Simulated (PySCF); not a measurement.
# Excited-state calculation of GaH2S (charge +1)

System: GaH2S, charge +1, SMILES [Ga+].S.
Method: TDDFT CAM-B3LYP/def2-TZVPD, vertical, gas phase, core orbitals frozen in the response (PySCF 2.14.0).

The geometry comes from this level: PBE0-D3(BJ)/def2-TZVPD.

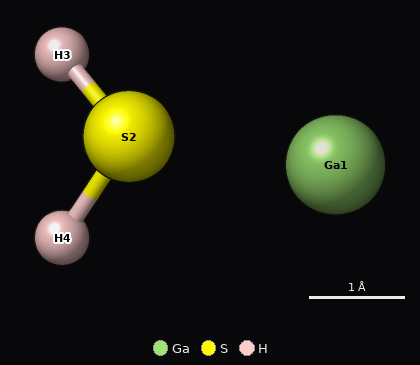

*The structure as given in the input (ball-and-stick view, seen at a tilt; atoms are numbered from 1 in the order of the input). Sticks mark near contacts.*

Bond lengths as drawn: H–S 1.35 Å.

**Summary**

| quantity | value |
| --- | --- |
| outcome | converged |
| total energy | −2324.147395 hartree |
| HOMO | −14.30 eV |
| LUMO | −6.34 eV |
| mean polarisability | 48.08 a.u. |
| lowest singlet excitation | 4.80 eV |
| hardware | 1 CPU thread, shared host |
| wall time | 7.7 s |
| peak memory | 0.48 GiB |

**Remarks**

Spin–orbit coupling is left out, which matters for the heavy atoms.

**Input**
```
{"job": {"kind": "uv", "xc": "CAM-B3LYP", "basis": "def2-TZVPD", "nstates": 6, "ntriplets": 2}, "charge": 1, "multiplicity": 1, "parts": [{"atoms": "0-0", "charge": 1, "multiplicity": 1}, {"atoms": "1-3", "charge": 0, "multiplicity": 1}]}
Ga     0.083319    -0.192057    -0.189390
S     -2.358754    -0.480970    -1.533771
H     -1.865462    -1.025444    -2.663434
H     -2.694205    -1.678519    -1.015323
```

The first line tells a small driver script what to run in PySCF; the rest is the geometry in Å.

Launch command:
```bash
OMP_NUM_THREADS=1 python <driver script> task.json out
```

**The program's output**
```
coarse grid: 18680 points
cycle   1  E = -2324.0960598241  dE = -3.837e-01  |g| = 6.699e-01  |ddm| = 1.282e+00
cycle   2  E = -2324.0994637029  dE = -3.404e-03  |g| = 7.974e-01  |ddm| = 8.630e-01
cycle   3  E = -2324.1471178623  dE = -4.765e-02  |g| = 2.806e-02  |ddm| = 3.551e-01
cycle   4  E = -2324.1473628014  dE = -2.449e-04  |g| = 1.054e-02  |ddm| = 4.505e-02
cycle   5  E = -2324.1473973337  dE = -3.453e-05  |g| = 3.412e-03  |ddm| = 1.319e-02
cycle   6  E = -2324.1473998751  dE = -2.541e-06  |g| = 8.864e-04  |ddm| = 4.110e-03
final grid: 35784 points
cycle   7  E = -2324.1473947234  dE = -1.423e-07  |g| = 7.412e-04  |ddm| = 1.625e-03
cycle   8  E = -2324.1473947497  dE = -2.636e-08  |g| = 6.916e-04  |ddm| = 1.059e-03
cycle   9  E = -2324.1473948099  dE = -6.015e-08  |g| = 9.369e-05  |ddm| = 4.682e-04
cycle  10  E = -2324.1473948108  dE = -9.090e-10  |g| = 1.589e-05  |ddm| = 6.008e-05
converged SCF energy = -2324.1473948108

Static polarisability (au): isotropic 48.079, principal 38.255 38.800 67.181

Singlet excitations
state   eV       nm        f      main configurations
  1   4.8048    258.0   0.02698   H->L 0.97
  2   4.9664    249.6   0.03070   H->L+1 0.99
  3   6.6036    187.8   0.00196   H->L+4 0.93
  4   6.8396    181.3   0.75782   H->L+2 0.87
  5   7.3657    168.3   0.11690   H->L+3 0.85
  6   7.6890    161.2   0.05107   H-1->L 0.96

Triplet excitations (Tamm-Dancoff, eV): 3.9459 4.0320

== part 2 alone, relaxed ==
coarse grid: 2864 points
cycle   1  E = -399.4037071383  dE = -1.177e-01  |g| = 1.788e-01  |ddm| = 1.023e+00
cycle   2  E = -399.4116613962  dE = -7.954e-03  |g| = 1.327e-01  |ddm| = 2.655e-01
cycle   3  E = -399.4163790221  dE = -4.718e-03  |g| = 1.561e-02  |ddm| = 1.139e-01
cycle   4  E = -399.4164193165  dE = -4.029e-05  |g| = 3.495e-03  |ddm| = 1.110e-02
cycle   5  E = -399.4164246095  dE = -5.293e-06  |g| = 7.502e-04  |ddm| = 4.400e-03
final grid: 22496 points
cycle   6  E = -399.4144873711  dE = -1.577e-06  |g| = 8.118e-04  |ddm| = 4.494e-03
cycle   7  E = -399.4144874261  dE = -5.502e-08  |g| = 4.034e-04  |ddm| = 7.197e-04
cycle   8  E = -399.4144874510  dE = -2.491e-08  |g| = 4.780e-05  |ddm| = 2.579e-04
cycle   9  E = -399.4144874518  dE = -7.485e-10  |g| = 1.374e-05  |ddm| = 6.888e-05
converged SCF energy = -399.4144874518

Static polarisability (au): isotropic 24.863, principal 24.593 24.677 25.318

Singlet excitations
state   eV       nm        f      main configurations
  1   5.9175    209.5   0.00000   H->L+2 0.85, H->L+1 0.13
  2   6.1258    202.4   0.05775   H->L 0.97
  3   7.5409    164.4   0.00000   H->L+1 0.85, H->L+2 0.13
  4   7.7222    160.6   0.00273   H->L+3 0.97
  5   8.0638    153.8   0.00170   H->L+4 0.97
  6   8.6845    142.8   0.07234   H->L+5 0.71, H->L+6 0.27

Triplet excitations (Tamm-Dancoff, eV): 5.4078 5.6750
```

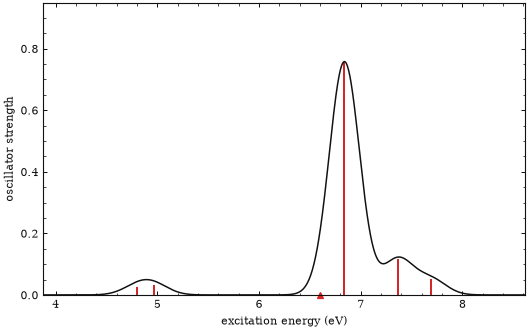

*Computed excitations as sticks (degenerate states added up, dark ones marked on the axis), with a Gaussian envelope of 0.35 eV full width at half maximum, scaled to the tallest.*

Of the 6 states the lowest lies at 4.80 eV (f = 0.027); the strongest line is at 6.84 eV, or 181 nm (f = 0.758).

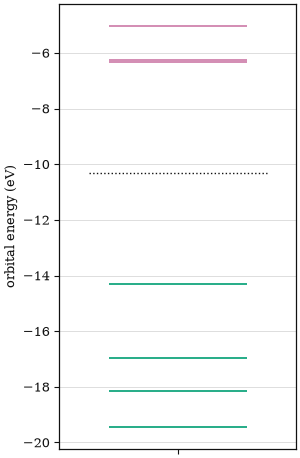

*Orbital energies near the frontier; the dotted line parts filled from empty levels, and levels within 0.02 eV of each other stand side by side.*

Highest filled −14.30 eV, lowest empty −6.34 eV, 7.96 eV apart.

Hardware used: one thread of Arm Neoverse N1. The machine was shared with other jobs.
